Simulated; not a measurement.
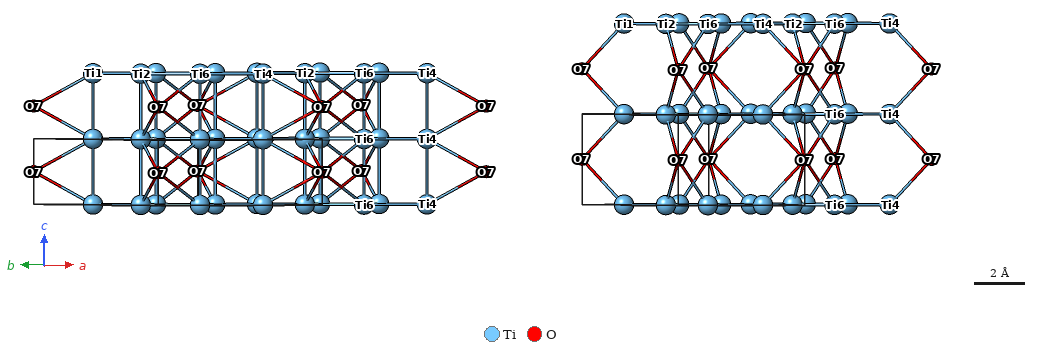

Two geometries of crystalline Ti6O (a generated structure, set up in P6/mmm) (coarse preliminary run), drawn at one scale. One is the start of a relaxation, the other its converged end. Style: ball-and-stick. Shown: the cell of the calculation, repeated 2 × 1 × 2 with one cell outlined, from a free direction.

Method: DFT PBE, scalar-relativistic, plane waves, PAW. Set-up: plane-wave cutoff 420 eV; k-point mesh 6 × 6 × 6; occupations gaussian; smearing width 0.1 eV; collinear spin; cell and atoms relaxed; force threshold 0.04 eV/Å; at most 70 steps.

**Which one is relaxed?**

The left one is the relaxed one. The largest moves relative to the cell, 0.21 Å, are those of Ti atoms. O stays in place. Cell: a = b 5.390 → 6.979 Å (+29.5 %), c 3.693 → 2.675 Å (−27.6 %). Volume +21.4 %. Some distances before and after: Ti–Ti 3.043 → 4.298 Å, Ti–Ti 3.693 → 2.675 Å, Ti–Ti 1.757 → 2.481 Å, Ti–Ti 2.932 → 3.653 Å. Bond angles that change, for instance: O–Ti–O 92.9° → 56.6°, Ti–Ti–O 126.6° → 139.7°, Ti–Ti–O 69.8° → 63.9°. The space group stays P6/mmm (No. 191). After 12 accepted moves (14 points after the start) the energy has fallen by 2621 meV per atom. Largest force component: 6.9 eV/Å at the start, 0.013 eV/Å at the end. The pressure goes from 77.56 to −0.02 GPa. At 2 points the geometry stayed and the basis and grid were re-selected for the new cell (energy shift of 117 meV per atom at most each time). The program noted that the starting moments weren't kept. The run may lie on a higher electronic state than the lowest, so the end point isn't shown to be the ground-state structure.

A run of the PBE cell relaxation behind this (7 atoms in its input) took 2 min of wall time on one thread of AMD EPYC 9R45 (Zen 5), with a peak memory of 0.64 GiB. Launch command: `dft run input.yaml --threads 1 --pin off --max-ram 2560MiB --backend cpu --events-out ev --progress --plain --runs-dir out`. The host was shared, so the time is rough. The program was a development build.
